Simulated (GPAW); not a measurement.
# Bands of YN along high-symmetry lines

A single layer of YN with a hexagonal cell, flat, a = 3.729 Å in the plane. The bands below were taken from an LDA calculation by GPAW (a plane-wave cutoff of 600 eV). Dots are the computed points. Zero is the top of the valence band.

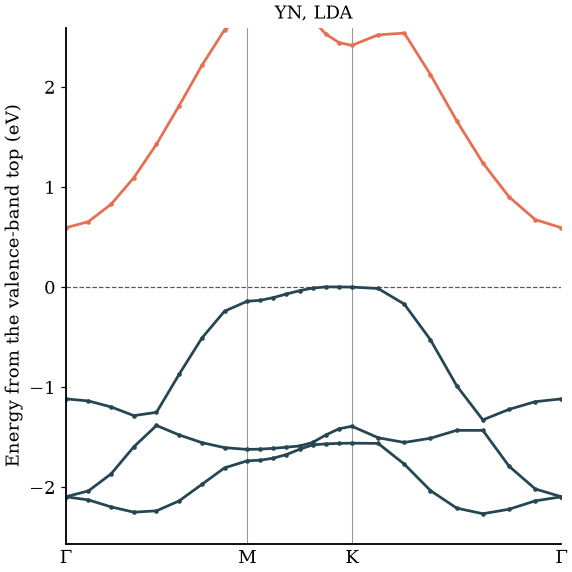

On the lines shown, the highest filled state is between K and M (about 25 % of the way from K), the lowest empty one at Γ. That makes an indirect gap of 0.59 eV. Vertical transitions start at 1.71 eV, at Γ. The uppermost set of filled bands, three in number, spans 2.3 eV on these lines. LDA as a rule gives too small a gap, so the measured one is probably larger.

```
point  highest filled (eV)  lowest empty (eV)  difference (eV)
    Γ                −1.12               0.59             1.71
    M                −0.14               2.74             2.88
    K                 0.00               2.41             2.42
```

Some of these levels lie outside the frame of the plot.

Measured cost of this study's runs, whether or not they are used above (GPAW, LDA, YN, 2 atoms, cutoff 600 eV), all on 8 MPI ranks of Arm Neoverse V1, shared host:

| run | k-mesh | wall time |
| --- | --- | --- |
| SCF | 9×9×1 | 6.3 s |
| bands | – | 7.9 s |

Each time is that of one step. Some steps read the files of earlier runs, which need not all be listed here.
